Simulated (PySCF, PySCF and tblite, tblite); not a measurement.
# C6H10O: a path driven as ring inversion, and NMR exchange

How fast is ring inversion in C6H10O (`C=C1CCOCC1`), and when do the exchanging lines merge?

Computed with tblite 0.8.0 (tight binding) and PySCF 2.14.0 (DFT, with response routines of our own); each step states its level. Atoms count from 0 throughout.

## 1. The starting structure

17 atoms, charge 0, multiplicity 1; geometry from: force field or distance geometry start.

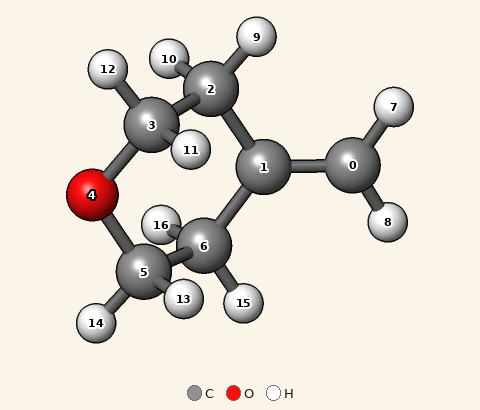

The starting geometry (carbon grey, oxygen red, hydrogen white), atoms numbered.

## 2. GFN2-xTB relaxation, start minimum

The job: settings as JSON, then the geometry in Å.

```
{"job": {"xc": "GFN2-xTB", "basis": "xTB", "kind": "relax"}, "charge": 0, "multiplicity": 1}
C     -0.976100     1.971600    -0.184300
C     -0.577900     0.745700     0.135500
C      0.544700     0.466600     1.136800
C      1.559100    -0.481100     0.512900
O      0.931900    -1.695000     0.066400
C     -0.029200    -1.416300    -0.975400
C     -1.150000    -0.513500    -0.461000
H     -0.535200     2.863600     0.268700
H     -1.775800     2.130400    -0.903600
H      1.029000     1.392200     1.454200
H      0.089200     0.006300     2.022400
H      2.097800    -0.023700    -0.308000
H      2.293200    -0.770500     1.288500
H      0.493300    -0.964900    -1.833300
H     -0.441800    -2.364900    -1.301300
H     -1.853000    -0.293000    -1.258100
H     -1.706200    -1.041700     0.329900
```

Launch:

```sh
> OMP_NUM_THREADS=1 python ens_run.py task.json out
```

One launch serves the whole session.

Standard output:

```text
step      E/eV     max force
  0    -598.31142    1.270
  1    -598.36574    0.294
  2    -598.37681    0.303
  3    -598.38484    0.250
  4    -598.39177    0.170
  5    -598.39579    0.178
  6    -598.39786    0.149
  7    -598.39882    0.068
  8    -598.39926    0.043
  9    -598.39947    0.029
 10    -598.39963    0.029
 11    -598.39982    0.039
 12    -598.40007    0.048
 13    -598.40033    0.046
 14    -598.40054    0.034
 15    -598.40068    0.024
 16    -598.40081    0.026
 17    -598.40099    0.032
 18    -598.40123    0.045
 19    -598.40153    0.043
 20    -598.40183    0.040
 21    -598.40208    0.032
 22    -598.40226    0.030
 23    -598.40242    0.027
 24    -598.40259    0.037
 25    -598.40278    0.035
 26    -598.40298    0.030
 27    -598.40318    0.035
 28    -598.40338    0.045
 29    -598.40359    0.051
 30    -598.40379    0.042
 31    -598.40397    0.033
 32    -598.40414    0.039
 33    -598.40432    0.047
 34    -598.40449    0.038
 35    -598.40459    0.023
 36    -598.40465    0.022
 37    -598.40470    0.018
 38    -598.40473    0.018
 39    -598.40475    0.012
 40    -598.40476    0.008
 41    -598.40477    0.008
 42    -598.40478    0.008
 43    -598.40478    0.005
 44    -598.40479    0.005
 45    -598.40479    0.004
 46    -598.40480    0.007
 47    -598.40480    0.008
 48    -598.40480    0.005
 49    -598.40481    0.004
 50    -598.40481    0.002
```

Run time: 0.24 s. Hardware: 1 thread of Intel Xeon Platinum 8488C, shared host.

Relaxing gained 0.093 eV and moved the atoms by 0.07 Å on average (rms).

## 3. Relaxed scan, ring torsion 3 driven

The job: settings as JSON, then the geometry in Å.

```
{"job": {"xc": "GFN2-xTB", "basis": "xTB", "coordinate": [["t", [3, 4, 5, 6], 1.0]], "kind": "drive"}, "charge": 0, "multiplicity": 1}
C     -0.923652     1.952576    -0.230204
C     -0.581697     0.736669     0.159926
C      0.499304     0.452967     1.161480
C      1.535751    -0.476805     0.511580
O      0.946504    -1.656617     0.021637
C     -0.024651    -1.388066    -0.960166
C     -1.168329    -0.520865    -0.411593
H     -0.463425     2.832765     0.186190
H     -1.688928     2.117074    -0.969932
H      0.983391     1.370403     1.495893
H      0.070863    -0.057385     2.027939
H      2.038796     0.060521    -0.308565
H      2.284649    -0.795598     1.239698
H      0.439633    -0.873361    -1.816771
H     -0.395924    -2.361109    -1.288708
H     -1.881292    -0.302412    -1.206512
H     -1.677992    -1.078726     0.378199
```

Standard output:

```text
point  coordinate     E/eV
  0    -47.900     -598.35996
  1    -34.800     -598.25786
  2    -21.300     -598.13942
  3     -7.500     -598.04745
  4      6.400     -597.99509
  5     20.500     -598.20347
  6     33.600     -598.22630
  7     46.800     -598.21069
  8     60.500     -598.20166
```

Wall time 1.7 s (1 thread of Intel Xeon Platinum 8488C, shared host).

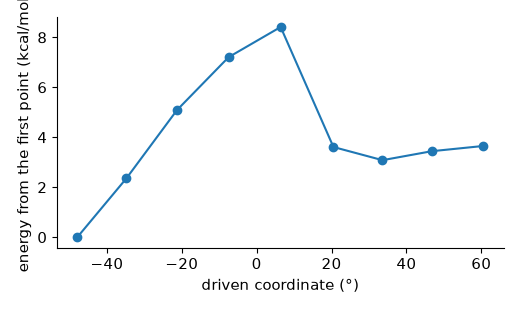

Energy along the scan.

## 4. Relaxed scan, ring torsion 0 driven

The job: settings as JSON, then the geometry in Å.

```
{"job": {"xc": "GFN2-xTB", "basis": "xTB", "coordinate": [["t", [6, 1, 2, 3], 1.0]], "kind": "drive"}, "charge": 0, "multiplicity": 1}
C     -0.988241     2.001862    -0.011547
C     -0.585228     0.750679     0.127334
C      0.474333     0.325225     1.099398
C      1.639740    -0.327628     0.332707
O      1.235851    -0.985783    -0.851473
C     -0.067547    -1.511460    -0.769224
C     -1.111967    -0.385997    -0.708740
H     -0.593653     2.795761     0.599205
H     -1.738207     2.279369    -0.732734
H      0.845710     1.171383     1.676208
H      0.043802    -0.400027     1.795731
H      2.356886     0.432473     0.011300
H      2.160062    -1.041695     0.991089
H     -0.200707    -2.117322    -1.667799
H     -0.156852    -2.169971     0.107890
H     -1.334812    -0.025624    -1.713826
H     -2.038758    -0.773457    -0.276624
```

Standard output:

```text
point  coordinate     E/eV
  0     44.300     -598.18343
  1     30.400     -598.14161
  2     16.200     -598.11951
  3      1.800     -598.14110
  4    -12.300     -598.20465
  5    -26.300     -598.28870
  6    -40.100     -598.36654
  7    -53.300     -598.40271
```

Run time: 1.2 s. Hardware: 1 thread of Intel Xeon Platinum 8488C, shared host.

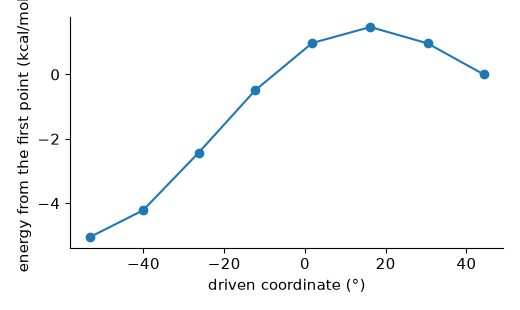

Energy along the scan.

## 5. Nudged elastic band, leg 1

The job: settings as JSON, then the geometry in Å.

```
{"job": {"xc": "GFN2-xTB", "basis": "xTB", "kind": "neb"}, "charge": 0, "multiplicity": 1}
C     -0.923652     1.952576    -0.230204
C     -0.581697     0.736669     0.159926
C      0.499304     0.452967     1.161480
C      1.535751    -0.476805     0.511580
O      0.946504    -1.656617     0.021637
C     -0.024651    -1.388066    -0.960166
C     -1.168329    -0.520865    -0.411593
H     -0.463425     2.832765     0.186190
H     -1.688928     2.117074    -0.969932
H      0.983391     1.370403     1.495893
H      0.070863    -0.057385     2.027939
H      2.038796     0.060521    -0.308565
H      2.284649    -0.795598     1.239698
H      0.439633    -0.873361    -1.816771
H     -0.395924    -2.361109    -1.288708
H     -1.881292    -0.302412    -1.206512
H     -1.677992    -1.078726     0.378199
```

Standard output:

```text
image   E - E0 / eV
  0       0.0000
  1       0.0766
  2       0.2814
  3       0.4159
  4       0.2224
  5       0.1962
  6       0.1765
```

Wall time 3.2 s (1 thread of Intel Xeon Platinum 8488C, shared host).

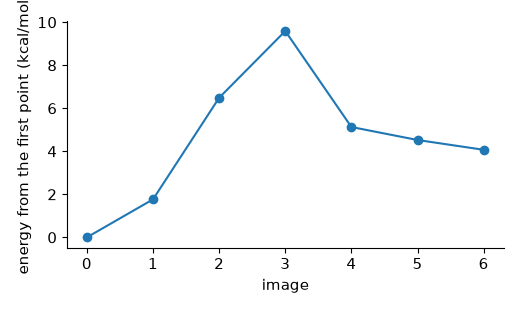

Energy along the band.

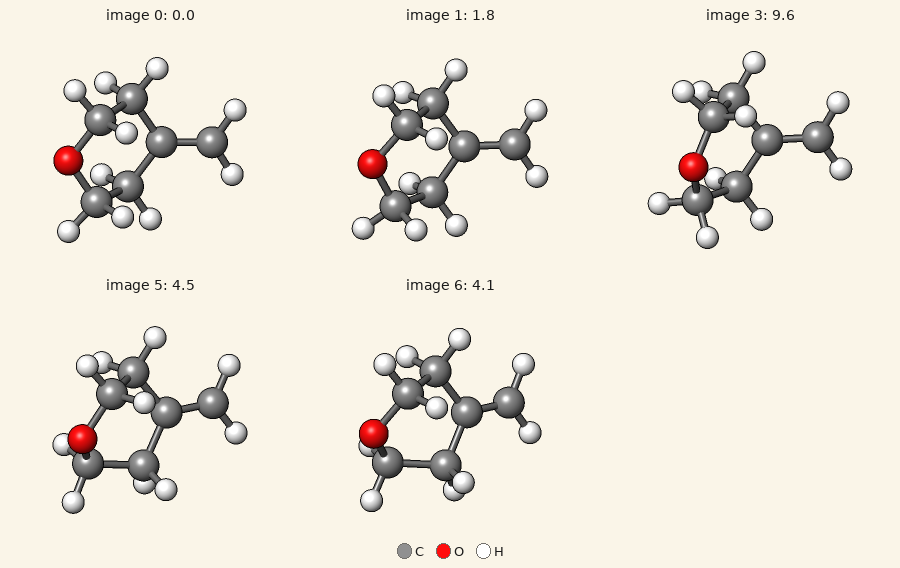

Images along the band, with energies in kcal/mol.

## 6. Saddle search, leg 1

The job: settings as JSON, then the geometry in Å.

```
{"job": {"xc": "GFN2-xTB", "basis": "xTB", "kind": "saddle"}, "charge": 0, "multiplicity": 1}
C     -0.833926     1.987092    -0.193480
C     -0.571184     0.739012     0.150442
C      0.426403     0.338423     1.190979
C      1.607589    -0.269665     0.434847
O      1.270362    -1.244969    -0.531701
C     -0.075760    -1.502638    -0.893377
C     -1.159642    -0.466840    -0.512430
H     -0.382492     2.820632     0.317304
H     -1.518078     2.225678    -0.990011
H      0.777099     1.188718     1.774928
H     -0.008807    -0.403282     1.865037
H      2.140288     0.539922    -0.086549
H      2.308234    -0.745438     1.133309
H     -0.048447    -1.609951    -1.984231
H     -0.348204    -2.482965    -0.474156
H     -1.730071    -0.182154    -1.396493
H     -1.853364    -0.931574     0.195584
```

Standard output:

```text
step      E/eV     max force
  0    -597.98893   0.0247
  1    -597.99595   0.0729
  2    -597.99143   0.0227
  3    -597.99556   0.0353
  4    -597.99980   0.0417
  5    -598.00421   0.0465
  6    -598.00885   0.0310
  7    -598.01505   0.0733
  8    -598.01144   0.0206
  9    -598.01505   0.0319
 10    -598.01868   0.0347
 11    -598.02237   0.0249
 12    -598.02738   0.0500
 13    -598.03235   0.0547
 14    -598.03722   0.0659
 15    -598.04199   0.0659
 16    -598.04668   0.0314
 17    -598.05243   0.0764
 18    -598.04917   0.0173
 19    -598.05249   0.0267
 20    -598.05570   0.0316
 21    -598.05888   0.0173
 22    -598.06306   0.0458
 23    -598.06061   0.0124
 24    -598.06299   0.0166
 25    -598.06534   0.0181
 26    -598.06769   0.0127
 27    -598.07092   0.0278
 28    -598.07417   0.0357
 29    -598.07745   0.0396
 30    -598.08079   0.0373
 31    -598.08551   0.0300
 32    -598.09143   0.1030
 33    -598.08813   0.0159
 34    -598.09169   0.0311
 35    -598.09523   0.0443
 36    -598.09884   0.0243
 37    -598.10341   0.0630
 38    -598.10081   0.0159
 39    -598.10344   0.0253
 40    -598.10596   0.0288
 41    -598.10840   0.0197
 42    -598.11139   0.0447
 43    -598.10968   0.0124
 44    -598.11136   0.0188
 45    -598.11292   0.0200
 46    -598.11435   0.0136
 47    -598.11606   0.0294
 48    -598.11748   0.0319
 49    -598.11859   0.0320
 50    -598.11940   0.0323
 51    -598.11993   0.0163
 52    -598.12011   0.0242
 53    -598.12016   0.0036
lowest wavenumbers (cm-1): -126.3 59.8 332.8 367.1 406.2 430.7
```

Wall time 8.9 s (1 thread of Intel Xeon Platinum 8488C, shared host).

Point group C1; 1 imaginary mode, 126i cm⁻¹, carried by C6, H16, H15, C0. It was not shown to link both ends.

The saddle lies 3.0 kcal/mol below the top of the band, so the search moved to another arrangement of the atoms than the band's.

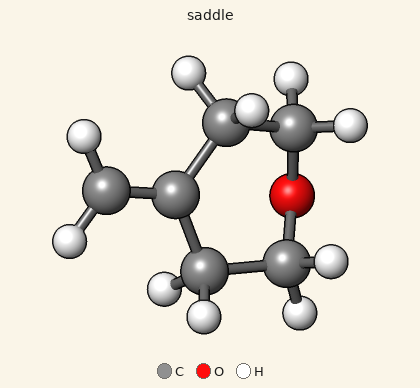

The saddle point.

## 7. Saddle search, leg 1

The job: settings as JSON, then the geometry in Å.

```
{"job": {"xc": "GFN2-xTB", "basis": "xTB", "kind": "saddle"}, "charge": 0, "multiplicity": 1}
C     -0.817254     1.988899    -0.199869
C     -0.563900     0.741989     0.155004
C      0.430742     0.342587     1.198147
C      1.600317    -0.286832     0.442105
O      1.249454    -1.317200    -0.457456
C     -0.086730    -1.501939    -0.898439
C     -1.160285    -0.462716    -0.501308
H     -0.364514     2.825073     0.304546
H     -1.496226     2.224735    -1.001088
H      0.791968     1.195869     1.770146
H     -0.006743    -0.386504     1.883446
H      2.111516     0.507804    -0.124859
H      2.322016    -0.728824     1.139233
H     -0.023733    -1.542736    -1.994197
H     -0.399963    -2.496273    -0.551973
H     -1.740230    -0.176695    -1.378382
H     -1.846433    -0.927235     0.214943
```

Standard output:

```text
step      E/eV     max force
  0    -597.99509   0.2045
  1    -598.02137   0.2374
  2    -598.05943   0.3437
  3    -598.09214   0.7245
  4    -598.07415   0.3109
  5    -598.04958   0.2563
  6    -598.02515   0.1977
  7    -598.00050   0.2448
  8    -597.99122   0.3013
  9    -598.00205   0.2040
 10    -597.99978   0.5702
 11    -598.00438   0.0901
 12    -598.00898   0.0623
 13    -598.01527   0.0799
 14    -598.02171   0.0805
 15    -598.02773   0.1681
 16    -598.02472   0.0220
 17    -598.02832   0.0335
 18    -598.03190   0.0327
 19    -598.03674   0.0478
 20    -598.04146   0.0607
 21    -598.04616   0.0301
 22    -598.05193   0.0782
 23    -598.04866   0.0173
 24    -598.05199   0.0267
 25    -598.05522   0.0318
 26    -598.05841   0.0173
 27    -598.06260   0.0458
 28    -598.06015   0.0124
 29    -598.06253   0.0166
 30    -598.06489   0.0181
 31    -598.06725   0.0127
 32    -598.07048   0.0278
 33    -598.07372   0.0357
 34    -598.07700   0.0396
 35    -598.08033   0.0373
 36    -598.08505   0.0298
 37    -598.09097   0.1033
 38    -598.08766   0.0159
 39    -598.09122   0.0311
 40    -598.09476   0.0450
 41    -598.09838   0.0243
 42    -598.10298   0.0630
 43    -598.10036   0.0159
 44    -598.10301   0.0253
 45    -598.10555   0.0288
 46    -598.10801   0.0197
 47    -598.11104   0.0439
 48    -598.10931   0.0129
 49    -598.11102   0.0188
 50    -598.11260   0.0200
 51    -598.11406   0.0136
 52    -598.11582   0.0294
 53    -598.11728   0.0323
 54    -598.11845   0.0320
 55    -598.11930   0.0323
 56    -598.11988   0.0163
 57    -598.12009   0.0284
 58    -598.12015   0.0036
lowest wavenumbers (cm-1): -126.4 60.0 332.7 367.0 406.1 430.6
```

Wall time 8.8 s (1 thread of Intel Xeon Platinum 8488C, shared host).

Point group C1; 1 imaginary mode, 126i cm⁻¹, carried by C6, H16, H15, C0. It was not shown to link both ends.

The saddle lies 3.0 kcal/mol below the top of the band, so the search moved to another arrangement of the atoms than the band's.

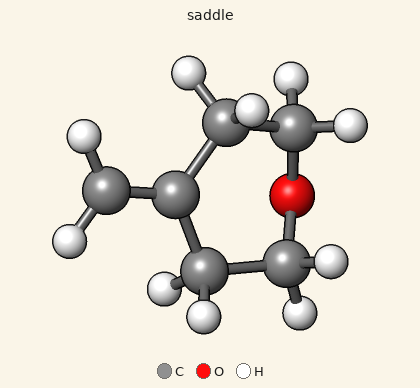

The saddle point.

## 8. Nudged elastic band, leg 2

The job: settings as JSON, then the geometry in Å.

```
{"job": {"xc": "GFN2-xTB", "basis": "xTB", "kind": "neb"}, "charge": 0, "multiplicity": 1}
C     -1.288670     1.841095     0.325345
C     -0.539016     0.769217     0.134320
C      0.630592     0.409678     1.010328
C      1.650189    -0.395596     0.207976
O      1.129906    -1.613319    -0.292405
C     -0.258795    -1.593348    -0.564946
C     -0.769331    -0.215470    -0.980008
H     -1.088861     2.537581     1.121701
H     -2.131309     2.063361    -0.306901
H      1.102632     1.304336     1.417629
H      0.280976    -0.197038     1.851607
H      2.019026     0.220001    -0.627732
H      2.506715    -0.671650     0.830141
H     -0.414796    -2.324962    -1.363072
H     -0.815321    -1.931754     0.323401
H     -0.225057     0.111245    -1.871639
H     -1.827390    -0.273989    -1.237237
```

Standard output:

```text
image   E - E0 / eV
  0       0.0000
  1       0.0095
  2       0.0278
  3       0.0359
  4       0.0274
  5       0.0238
  6       0.0205
```

Run time: 1.3 s. Hardware: 1 thread of Intel Xeon Platinum 8488C, shared host.

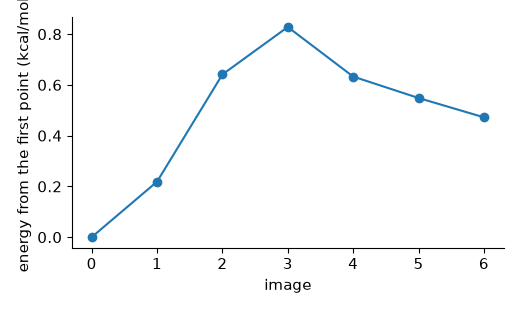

Energy along the band.

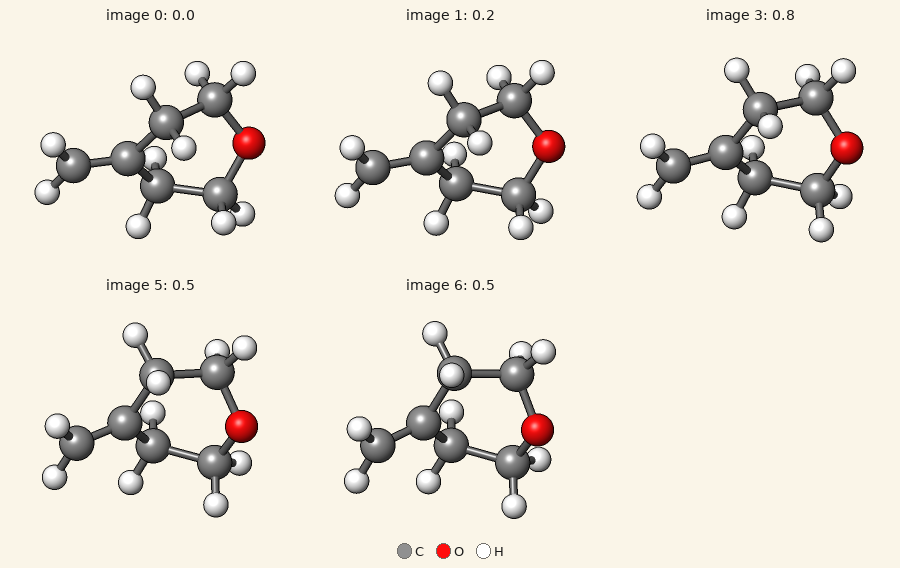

Images along the band, with energies in kcal/mol.

## 9. Saddle search, leg 2

The job: settings as JSON, then the geometry in Å.

```
{"job": {"xc": "GFN2-xTB", "basis": "xTB", "kind": "saddle"}, "charge": 0, "multiplicity": 1}
C     -1.181442     1.927070     0.203846
C     -0.558845     0.764734     0.110183
C      0.574940     0.371187     1.015065
C      1.681807    -0.381999     0.269319
O      1.226019    -1.341460    -0.672823
C     -0.161851    -1.574115    -0.646457
C     -0.946024    -0.287275    -0.896597
H     -0.889221     2.672810     0.923228
H     -2.014282     2.174401    -0.432755
H      1.008481     1.251507     1.490442
H      0.174388    -0.268565     1.808444
H      2.305802     0.328825    -0.286360
H      2.321603    -0.899005     0.999935
H     -0.345247    -2.301427    -1.440970
H     -0.464523    -2.025018     0.310508
H     -0.712805     0.074835    -1.901737
H     -2.018798    -0.486503    -0.853270
```

Standard output:

```text
step      E/eV     max force
  0    -598.19241   0.0456
  1    -598.19728   0.0894
  2    -598.19446   0.0298
  3    -598.19719   0.0473
  4    -598.19918   0.0638
  5    -598.20054   0.0659
  6    -598.20133   0.0301
  7    -598.20137   0.0010
lowest wavenumbers (cm-1): -56.6 131.7 289.6 362.4 409.5 450.4
```

Run time: 1.9 s. Hardware: 1 thread of Intel Xeon Platinum 8488C, shared host.

Point group C1; 1 imaginary mode, 57i cm⁻¹, carried by O4, C6, C0. Steps downhill from it reached both ends.

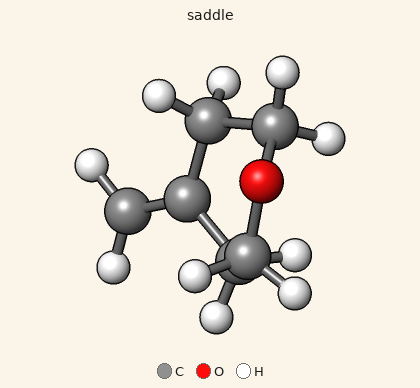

The saddle point.

## 10. Nudged elastic band, leg 3

The job: settings as JSON, then the geometry in Å.

```
{"job": {"xc": "GFN2-xTB", "basis": "xTB", "kind": "neb"}, "charge": 0, "multiplicity": 1}
C     -0.988241     2.001862    -0.011547
C     -0.585228     0.750679     0.127334
C      0.474333     0.325225     1.099398
C      1.639740    -0.327628     0.332707
O      1.235851    -0.985783    -0.851473
C     -0.067547    -1.511460    -0.769224
C     -1.111967    -0.385997    -0.708740
H     -0.593653     2.795761     0.599205
H     -1.738207     2.279369    -0.732734
H      0.845710     1.171383     1.676208
H      0.043802    -0.400027     1.795731
H      2.356886     0.432473     0.011300
H      2.160062    -1.041695     0.991089
H     -0.200707    -2.117322    -1.667799
H     -0.156852    -2.169971     0.107890
H     -1.334812    -0.025624    -1.713826
H     -2.038758    -0.773457    -0.276624
```

Standard output:

```text
image   E - E0 / eV
  0       0.0000
  1       0.0357
  2       0.0859
  3       0.0606
  4      -0.0479
  5      -0.1555
  6      -0.1970
```

It took 1.3 s on 1 thread of Intel Xeon Platinum 8488C, shared host.

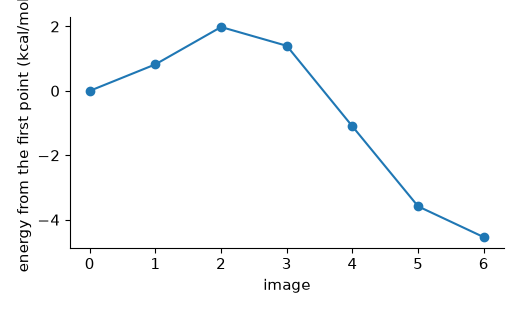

Energy along the band.

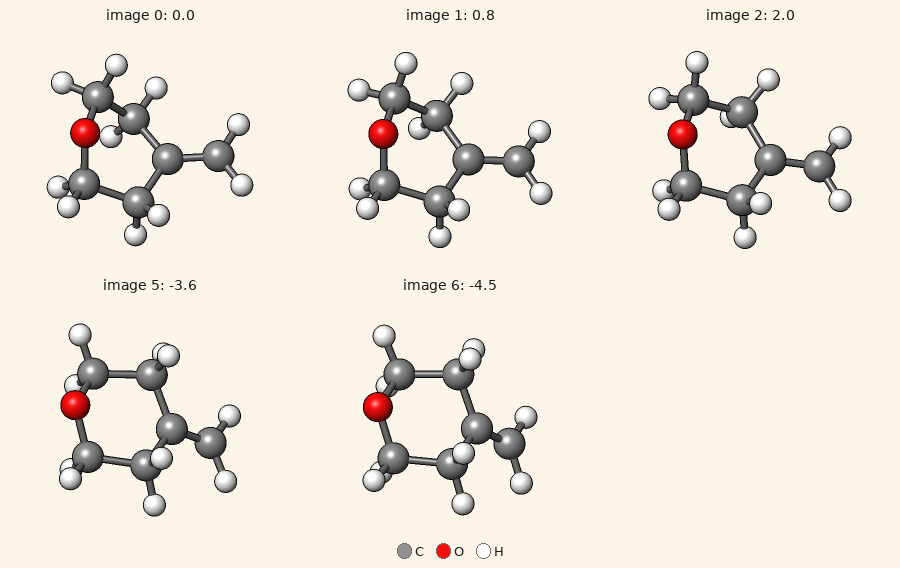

Images along the band, with energies in kcal/mol.

## 11. Saddle search, leg 3

The job: settings as JSON, then the geometry in Å.

```
{"job": {"xc": "GFN2-xTB", "basis": "xTB", "kind": "saddle"}, "charge": 0, "multiplicity": 1}
C     -1.280866     1.874994     0.234019
C     -0.576284     0.761554     0.108505
C      0.665306     0.542675     0.938330
C      1.654116    -0.509931     0.388129
O      1.273204    -1.104805    -0.828220
C     -0.069229    -1.526643    -0.793163
C     -0.996356    -0.315701    -0.859069
H     -0.985203     2.660232     0.908473
H     -2.182836     2.041622    -0.329878
H      1.178544     1.499427     1.047260
H      0.348626     0.240388     1.941378
H      2.625724    -0.053771     0.188724
H      1.795761    -1.302784     1.141706
H     -0.215261    -2.170241    -1.663941
H     -0.255992    -2.117918     0.116617
H     -0.950517     0.095899    -1.871313
H     -2.028738    -0.614995    -0.667556
```

Standard output:

```text
step      E/eV     max force
  0    -598.12189   0.0374
  1    -598.11991   0.0908
  2    -598.12125   0.0227
  3    -598.12030   0.0418
  4    -598.12007   0.0479
  5    -598.12016   0.0051
  6    -598.12016   0.0000
lowest wavenumbers (cm-1): -126.0 57.9 333.1 367.2 406.2 431.1
```

Wall time 2.1 s (1 thread of Intel Xeon Platinum 8488C, shared host).

Point group C1; 1 imaginary mode, 126i cm⁻¹, carried by C2, H9, H10, C0. Steps downhill from it reached both ends.

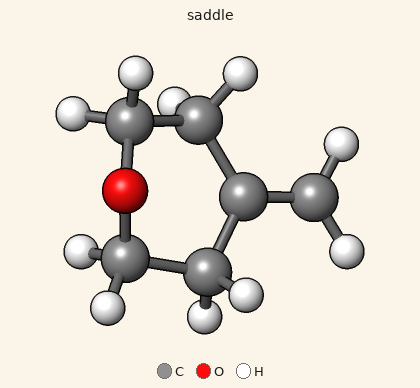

The saddle point.

(Continued in part 2 of 2.)
